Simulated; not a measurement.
**Single-point calculation, with input and output: Ag3O**

Ag3O (4 atoms in the cell), computed with DFT PBE, scalar-relativistic, plane waves, PAW, no spin polarisation.

The structure was made by swapping elements on the sites of another compound; it need not be a known phase. It belongs to a series of runs on one base structure; here: Cu3Au (L1_2) type (Pm-3m, No. 221).

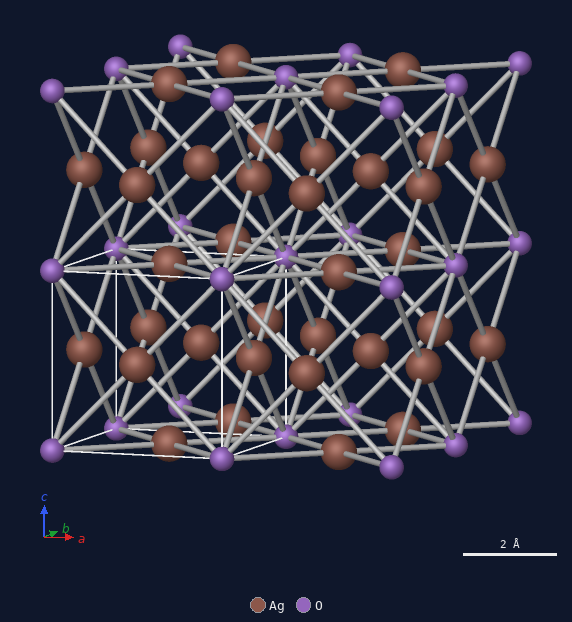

Figure 1. The structure (ball-and-stick view of the cell of the calculation, repeated 2 × 2 × 2, seen slightly off an axis).

## Summary

| quantity | value |
| --- | --- |
| outcome | converged |
| space group (tolerance 0.01 Å) | Pm-3m (221) |
| electrons treated | 63 |
| free energy | −23335.4472 eV |
| Fermi energy | 14.814 eV |
| gap on the k-point mesh | none (metallic) |
| pressure | 5.12 GPa |
| largest force (length of the vector) | under 0.001 eV/Å |
| hardware | 1 thread of Intel Xeon (Granite Rapids), 192 GiB of memory available, shared host |
| wall time | 1.1 s |
| peak memory | 0.37 GiB |

## Notes

The cell holds an odd number of electrons but the run has no spin polarisation, so it comes out as a metal. The cell is under a pressure of 5.1 GPa at this level, so it is not at its equilibrium volume.

## Input
```yaml
crystal:
  lattice:
    - [3.9148729152, 0.0, 0.0]
    - [0.0, 3.9148729152, 0.0]
    - [0.0, 0.0, 3.9148729152]
  atoms:
    - { symbol: Ag, position: [0.0, 0.5, 0.5] }
    - { symbol: Ag, position: [0.5, 0.0, 0.5] }
    - { symbol: Ag, position: [0.5, 0.5, 0.0] }
    - { symbol: O, position: [0.0, 0.0, 0.0] }
basis:
  ecutwfc: 420
kpoints:
  mp_grid: { grid: [6, 6, 6] }
hamiltonian:
  xc: pbe
scf:
  occupations: { method: gaussian, width: 0.1 }
  lower_state_search: "off"
output:
  forces: true
  stress: true
  eigenvalues: true
```

Run as:
```bash
dft run input.yaml --threads 1 --pin off --max-ram 2560MiB --backend cpu --events-out ev --progress --plain --runs-dir out
```

## The program's output
```
Engine: dft, x86_64-unknown-linux-gnu
Pseudopotentials: kind: paw
Pseudopotential: Ag, paw, valence charge 19, recommended cutoff 420 eV (normal), Ag.paw
Pseudopotential: O, paw, valence charge 6, recommended cutoff 420 eV (normal), O.paw
Functional definition: PBE
  parameter kappa = 0.804
  parameter beta = 0.06672455060314922
  exchange = pbe_x(kappa = kappa, mu = beta*pi^2/3)
  correlation = pbe_c(beta = beta)
Crystal: 4 atoms, lattice volume = 60.000 Å³
Basis set: ecut = 420 eV, 1189 PW (Γ), exchange–correlation on 54×54×54 points (8 copies of the dense FFT grid, shifted against one another)
Bands: 38, of which v1, the nominal top of the filled ones, is band 32 counted from 1 (31 counted from 0)
Symmetry: 48 space group operations
Space group: Pm-3m (ITA 221), of the structure as read, at distance tolerance 3.9e-5 Å
k-points: 20 of 216
Non-local potential: Ag, projectors of the file, l = 0: 3, l = 1: 2, l = 2: 2, l = 3: 1
Non-local potential: O, projectors of the file, l = 0: 2, l = 1: 2, l = 2: 1
PAW form: soft (Blöchl's): semilocal exchange-correlation on the pseudo side does not see the compensation charge
PAW one-centre angular grid: Ag, 590 points (default); XC on 64 Gauss nodes
PAW one-centre angular grid: O, 110 points (default); XC on 64 Gauss nodes
Initial density: superposition of atomic densities (neutral atoms: chi_scale 0, normalization atom), corrected by the library's trained network
Initial wavefunctions: pseudopotential atomic-orbital guess
Functional: x = pbe(κ = 0.804, μ = 0.2195149727645171), c = pbe(β = 0.06672455060314922)
SCF iter   1: F=—  HF=-23335.459923 eV  |F-HF|=—  |Δ(HF+E_count)|=         —  Δρ=9.79e-3  dr2=8.52e-2  ethr=1.77e-3  ⟨swp⟩=5.5  Hψ=2525  notcnv=0  defer=2
preconditioner: auto → Kerker (q_TF=auto, 2.751 Å⁻¹)  [metal: Δε(μ)=0.097 eV  Ē_g=10.576 eV  σ=0.100 eV  W_gap=0.46  n_scr=18 (ndim 8)  ℏωp=29.9 eV  f_vac=0.000  D(μ)=2.07/eV (n_scr^D=18)]
SCF iter   2: F=—  HF=-23335.452103 eV  |F-HF|=—  |Δ(HF+E_count)|=   7.82e-3  Δρ=4.88e-3  dr2=2.71e-2  ethr=1.35e-4  ⟨swp⟩=1.0  Hψ=920  notcnv=0  defer=2
preconditioner: auto → Resta (q_TF=auto, 2.751 Å⁻¹)  ε∞=9.0  [insulator: Δε(μ)=0.132 eV  Ē_g=10.566 eV  σ=0.100 eV  W_gap=0.54  n_scr=18 (ndim 8)  ℏωp=29.9 eV  f_vac=0.000  D(μ)=2.12/eV (n_scr^D=18)  ε∞_Penn≈9.0]
SCF iter   3: F=—  HF=-23335.447490 eV  |F-HF|=—  |Δ(HF+E_count)|=   4.61e-3  Δρ=7.63e-4  dr2=8.05e-4  ethr=4.31e-5  ⟨swp⟩=1.6  Hψ=748  notcnv=0  defer=2
SCF iter   4: F=—  HF=-23335.447245 eV  |F-HF|=—  |Δ(HF+E_count)|=   2.45e-4  Δρ=3.33e-4  dr2=5.55e-5  ethr=1.28e-6  ⟨swp⟩=2.0  Hψ=1113  notcnv=0
automatic band count: iteration 4 solves 37 bands in place of 38: the levels show a gap, and the empty bands left out lie too high to hold charge; the band table lists the bands solved (type scf.n_extra_bands for more)
SCF iter   5: F=—  HF=-23335.447161 eV  |F-HF|=—  |Δ(HF+E_count)|=   8.39e-5  Δρ=8.53e-5  dr2=3.60e-6  ethr=8.81e-8  ⟨swp⟩=2.1  Hψ=1312  notcnv=0
SCF iter   6: F=—  HF=-23335.447162 eV  |F-HF|=—  |Δ(HF+E_count)|=   1.07e-6  Δρ=1.29e-5  dr2=1.30e-7  ethr=5.71e-9  ⟨swp⟩=2.0  Hψ=1115  notcnv=0
SCF iter   7: F=-23335.447162 eV  HF=-23335.447162 eV  |F-HF|=2.20e-9  |Δ(HF+E_count)|=   1.41e-8  Δρ=2.86e-6  dr2=4.87e-9  ethr=1.59e-10  ⟨swp⟩=6.1  Hψ=2466  notcnv=0
SCF 1 converged in 7 iterations: F = -23335.447162 eV  dr2 = 4.87e-9
  greatest PAW one-centre occupation: 1.000 electrons in one spin orbital (limit 2), on the Ag atom at site 2 (counted from 0), in its partial waves of l = 0
SCF converged after 7 iterations
Free energy (F): -23335.447162 eV
Harris-Foulkes:  -23335.447162 eV  (|F-HF|=2.20e-9)
Internal energy: -23335.435695 eV  (E = F + TS)
E sigma→0 (E₀):  -23335.441429 eV
Entropy (-TS):   -0.011467 eV (-2.867 meV/atom)
Fermi energy:    14.813687 eV
--- Per-component energies (eV) ---
  E_band       = -759.824484
  E_kinetic    = 1754.266999
  E_local      = -7257.820266  (includes V_loc(G=0)·N_el)
  E_nonlocal   = 291.750325
  E_hartree    = 3260.548847
  E_xc         = -626.359456
  E_vxc        = -796.096065  (∫ρ·V_xc dr)
  E_paw        = -11865.576608  (= ΣΔE_a)
  E_vpaw       = -1273.025194  (= ΣTr[D̂ρ^β])
  E_aug_tail   = 0.003033  (compensation charges beyond the density's cutoff)
  E_ewald      = -8892.248570
  E_smearing   = -0.011467  (= −TS)
  E_closure    = 0.000000  (closes the sum)
  Σ components = -23335.447162   (vs F -23335.447162, Δ=0.00e0)
--- Forces (eV/Å), atoms counted from 1 ---
  atom   1  Ag     0.00000000    -0.00000000     0.00000000
  atom   2  Ag     0.00000000    -0.00000000     0.00000000
  atom   3  Ag     0.00000000    -0.00000000     0.00000000
  atom   4  O     -0.00000000    -0.00000000    -0.00000000
  max |Σ_I F_I| component: 2.35e-28 eV/Å
--- Stress (GPa, compression-positive) ---
        5.119054       0.000000      -0.000000
        0.000000       5.119054       0.000000
       -0.000000       0.000000       5.119054
  P = ⅓ Tr σ = 5.1191 GPa (51.191 kbar)
--- Band table (eV; the first three rows and the last of 20) ---
  k-point 0: bands = ["-76.3796", "-76.3472", "-76.3472", "-40.0025", "-40.0025", "-40.0025", "-39.7948", "-39.7948", "-39.7948", "-39.7749", "-39.7749", "-39.7749", "-1.9459", "7.9940", "9.3899", "9.3899", "9.3899", "9.9304", "9.9304", "10.8766", "11.7418", "11.7418", "11.7418", "12.2684", "12.2684", "12.4774", "12.4774", "12.4774", "12.9184", "13.1090", "13.1090", "13.1090", "20.2610", "20.2610", "20.2610", "22.9991", "22.9991"]
  k-point 1: bands = ["-76.3777", "-76.3491", "-76.3472", "-39.9976", "-39.9976", "-39.9936", "-39.7967", "-39.7967", "-39.7952", "-39.7849", "-39.7780", "-39.7780", "-1.9178", "8.1998", "9.4370", "9.5090", "9.5090", "9.8038", "10.1065", "10.7306", "11.4003", "11.4003", "11.6779", "12.0508", "12.2717", "12.5449", "12.5449", "12.7719", "12.9946", "13.1093", "13.1644", "13.1644", "18.5964", "20.6265", "20.6265", "23.0910", "24.6109"]
  k-point 2: bands = ["-76.3727", "-76.3540", "-76.3472", "-39.9871", "-39.9871", "-39.9726", "-39.8078", "-39.8031", "-39.8031", "-39.7959", "-39.7823", "-39.7823", "-1.8607", "8.6750", "9.3879", "9.5399", "9.8154", "9.8154", "10.5541", "11.0164", "11.0164", "11.0275", "11.5415", "11.6168", "11.9997", "11.9997", "12.2309", "12.4300", "13.1099", "13.5847", "13.6378", "13.6378", "16.6336", "21.3488", "21.3488", "23.4120", "25.5778"]
  k-point 19: bands = ["-76.3579", "-76.3579", "-76.3579", "-40.1132", "-39.8847", "-39.8847", "-39.8847", "-39.8816", "-39.8816", "-39.7324", "-39.7324", "-39.7324", "-1.7861", "9.2997", "9.2997", "9.2997", "10.4674", "10.6267", "10.6267", "10.6267", "11.6154", "11.6154", "11.6154", "11.7691", "11.7691", "11.7691", "12.1135", "12.1135", "12.8944", "12.8944", "12.8944", "14.9955", "19.5445", "19.5445", "19.5445", "20.3789", "20.3789"]
```

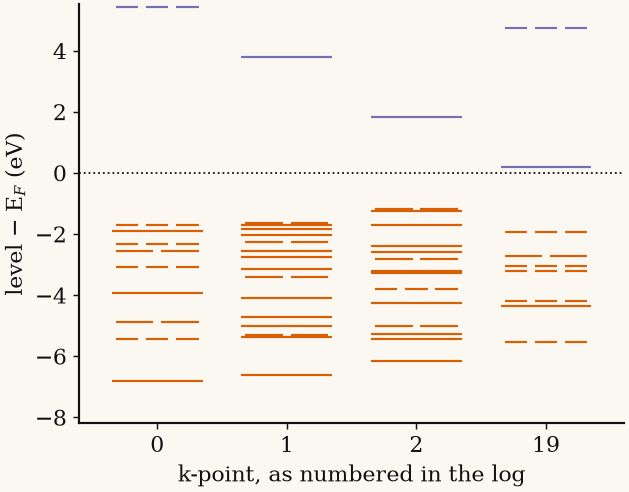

Figure 2. Kohn–Sham levels near the Fermi level (dotted) at the few k-points that the log prints; levels within 0.02 eV of each other stand side by side. The system is metallic on the full mesh.
